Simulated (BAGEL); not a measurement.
# B3LYP/def2-SVP (density fitting with qzvpp-jkfit) run of C3H3FO (SMILES FC1=CCO1)

Aim: the energy change on altering one bond length of C3H3FO at B3LYP/def2-SVP (density fitting with qzvpp-jkfit), from 2 runs. 

Program for the calculation: BAGEL 1.2.2.

## (1) The structure to begin with

C3H3FO has 8 atoms, charge 0, and is taken as a singlet. As SMILES, `FC1=CCO1`. The coordinates come from a GFN2-xTB relaxation.

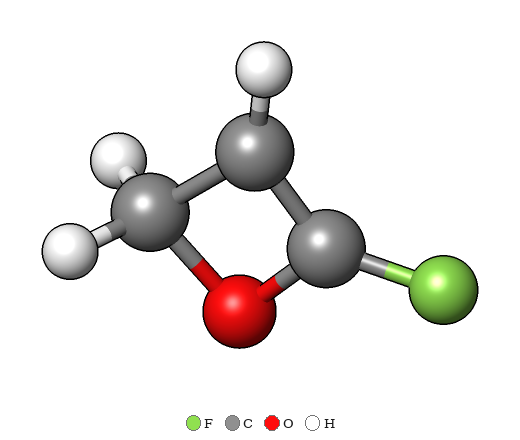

The structure, seen from a chosen angle (fluorine green, carbon grey, oxygen red, hydrogen white).

## (2) A single-point energy at B3LYP/def2-SVP (density fitting with qzvpp-jkfit)

The input, input.json:

```json
{ "bagel": [

{
  "title": "molecule",
  "basis": "svp",
  "df_basis": "qzvpp-jkfit",
  "angstrom": true,
  "geometry": [
    { "atom": "F", "xyz": [       0.186790,       2.109930,       1.066270 ] },
    { "atom": "C", "xyz": [       0.072480,       0.950080,       0.452740 ] },
    { "atom": "C", "xyz": [       0.326160,      -0.332520,       0.696100 ] },
    { "atom": "C", "xyz": [      -0.214160,      -0.584700,      -0.690040 ] },
    { "atom": "O", "xyz": [      -0.433550,       0.845360,      -0.808320 ] },
    { "atom": "H", "xyz": [       0.721600,      -0.931400,       1.482800 ] },
    { "atom": "H", "xyz": [       0.495560,      -0.929750,      -1.439100 ] },
    { "atom": "H", "xyz": [      -1.154890,      -1.127000,      -0.760450 ] }
  ]
},

{ "title": "ks", "xc_func": "b3lyp", "charge": 0 },

{ "title": "print", "file": "orbitals.molden", "orbitals": true }

]}
```

Started as:

```bash
$ BAGEL_NUM_THREADS=1 BAGEL input.json > input.out
```

The log of the run:

```text
* using 1 threads per process

  ===============================================================
  ===============================================================

  *** Geometry ***

  { "atom" : "F", "xyz" : [      0.352982,      3.987190,      2.014958 ] },
  { "atom" : "C", "xyz" : [      0.136967,      1.795391,      0.855555 ] },
  { "atom" : "C", "xyz" : [      0.616353,     -0.628372,      1.315438 ] },
  { "atom" : "C", "xyz" : [     -0.404704,     -1.104923,     -1.303987 ] },
  { "atom" : "O", "xyz" : [     -0.819291,      1.597499,     -1.527503 ] },
  { "atom" : "H", "xyz" : [      1.363626,     -1.760091,      2.802086 ] },
  { "atom" : "H", "xyz" : [      0.936473,     -1.756973,     -2.719505 ] },
  { "atom" : "H", "xyz" : [     -2.182426,     -2.129721,     -1.437042 ] },

  Number of auxiliary basis functions:      433

  Since a DF basis is specified, we compute 2- and 3-index integrals:
    o Being stored without compression. Storage requirement is 0.025 GB

  Number of basis functions:       85
  Number of electrons      :       38

    * METHOD: MOLECULE                             0.30

  *** Kohn-Sham DFT ***

    * Removing 15693 points whose weight is below 1.00e-10
    * Grid points: 103555

  === Nuclear Repulsion ===
   170.3464231699

       - DIIS with orbital gradients will be used.

  === KS iteration (b3lyp / svp) ===
      0       -254.64700453          0.14245210           0.49
      1       -209.43027965          0.21225374           0.47
      2       -235.93555951          0.20433641           0.47
      3       -283.78791805          0.09926349           0.47
      4       -289.59720554          0.05166219           0.47
      5       -290.61117306          0.02314467           0.47
      6       -290.86566331          0.00691840           0.47
      7       -290.88574121          0.00228946           0.47
      8       -290.88670498          0.00177858           0.47
      9       -290.88809622          0.00037246           0.47
     10       -290.88815455          0.00008430           0.47
     11       -290.88815609          0.00006303           0.47
     12       -290.88815801          0.00001400           0.47
     13       -290.88815808          0.00000530           0.47
     14       -290.88815809          0.00000205           0.47
     15       -290.88815810          0.00000069           0.47
     16       -290.88815810          0.00000033           0.47
     17       -290.88815810          0.00000010           0.47
     18       -290.88815810          0.00000007           0.47
     19       -290.88815810          0.00000001           0.47
    * SCF iteration converged.

    * Permanent dipole moment:
           (   -0.089557,     0.748251,    -0.000590) a.u.

    * METHOD: KS                                  10.25

    * METHOD: PRINT                                0.03

  ===============================================================
```

Wall time 11 s (1 thread of Arm Neoverse N1, shared host); peak memory 0.41 GiB.

## (3) The distorted shape, same level

The input, dft.json:

```json
{ "bagel": [

{
  "title": "molecule",
  "basis": "svp",
  "df_basis": "qzvpp-jkfit",
  "angstrom": "true",
  "geometry": [
    { "atom": "F", "xyz": [      -0.168086,       2.282463,       1.440817 ] },
    { "atom": "C", "xyz": [      -0.282396,       1.122613,       0.827287 ] },
    { "atom": "C", "xyz": [      -0.028716,      -0.159987,       1.070647 ] },
    { "atom": "C", "xyz": [      -0.569036,      -0.412167,      -0.315493 ] },
    { "atom": "O", "xyz": [      -0.788426,       1.017893,      -0.433773 ] },
    { "atom": "H", "xyz": [       0.366724,      -0.758867,       1.857347 ] },
    { "atom": "H", "xyz": [       0.495560,      -0.929750,      -1.439100 ] },
    { "atom": "H", "xyz": [      -1.509766,      -0.954467,      -0.385903 ] }
  ]
},

{ "title": "ks", "xc_func": "b3lyp" },

{ "title": "print", "file": "orbitals.molden", "orbitals": "true" }

]}
```

Started as:

```bash
$ BAGEL_NUM_THREADS=1 BAGEL dft.json > dft.out
```

The log of the run:

```text
* using 1 threads per process

  ===============================================================
  ===============================================================

  *** Geometry ***

  { "atom" : "F", "xyz" : [     -0.317637,      4.313230,      2.722750 ] },
  { "atom" : "C", "xyz" : [     -0.533651,      2.121431,      1.563346 ] },
  { "atom" : "C", "xyz" : [     -0.054265,     -0.302332,      2.023230 ] },
  { "atom" : "C", "xyz" : [     -1.075322,     -0.778883,     -0.596195 ] },
  { "atom" : "O", "xyz" : [     -1.489909,      1.923539,     -0.819712 ] },
  { "atom" : "H", "xyz" : [      0.693008,     -1.434051,      3.509877 ] },
  { "atom" : "H", "xyz" : [      0.936473,     -1.756973,     -2.719505 ] },
  { "atom" : "H", "xyz" : [     -2.853044,     -1.803681,     -0.729251 ] },

  Number of auxiliary basis functions:      433

  Since a DF basis is specified, we compute 2- and 3-index integrals:
    o Being stored without compression. Storage requirement is 0.025 GB

  Number of basis functions:       85
  Number of electrons      :       38

    * METHOD: MOLECULE                             0.30

  *** Kohn-Sham DFT ***

    * Removing 15062 points whose weight is below 1.00e-10
    * Grid points: 104186

  === Nuclear Repulsion ===
   168.4178098284

       - DIIS with orbital gradients will be used.

  === KS iteration (b3lyp / svp) ===
      0       -254.96264463          0.14158272           0.49
      1       -211.65348522          0.20544601           0.47
      2       -236.81315165          0.20193181           0.47
      3       -283.90074986          0.09920710           0.47
      4       -289.71706100          0.04627906           0.47
      5       -290.47553864          0.02564992           0.47
      6       -290.79704840          0.00676053           0.47
      7       -290.81442945          0.00252847           0.47
      8       -290.81733651          0.00064095           0.47
      9       -290.81755390          0.00024832           0.47
     10       -290.81758271          0.00007218           0.46
     11       -290.81758529          0.00001841           0.47
     12       -290.81758548          0.00000447           0.47
     13       -290.81758549          0.00000236           0.47
     14       -290.81758549          0.00000084           0.47
     15       -290.81758549          0.00000038           0.47
     16       -290.81758549          0.00000017           0.47
     17       -290.81758549          0.00000006           0.47
     18       -290.81758549          0.00000002           0.47
     19       -290.81758549          0.00000001           0.47
     20       -290.81758549          0.00000000           0.48
    * SCF iteration converged.

    * Permanent dipole moment:
           (    0.011872,     0.610334,    -0.201245) a.u.

    * METHOD: KS                                  10.66

    * METHOD: PRINT                                0.03

  ===============================================================
```

Wall time 11 s (1 thread of Arm Neoverse N1, shared host); peak memory 0.41 GiB.

## (4) Summary of results

Level: B3LYP/def2-SVP (density fitting with qzvpp-jkfit).

```
                                                         quantity          value
                                        first shape: total energy  -290.88816 Eh
                                       first shape: dipole moment         1.92 D
                                         first shape: HOMO energy       -6.49 eV
                                         first shape: LUMO energy        0.81 eV
                                       first shape: HOMO–LUMO gap        7.30 eV
                                    distorted shape: total energy  -290.81759 Eh
                                   distorted shape: dipole moment         1.63 D
                                     distorted shape: HOMO energy       -6.65 eV
                                     distorted shape: LUMO energy       -0.97 eV
                                   distorted shape: HOMO–LUMO gap        5.68 eV
energy change with the C4–H7 bond stretched from 1.088 to 1.632 Å       1.920 eV
```

In words: With the C4–H7 bond stretched from 1.088 to 1.632 Å the energy rises by 1.92 eV (44 kcal/mol). The first shape isn't relaxed at this level, so the change isn't measured from a minimum.
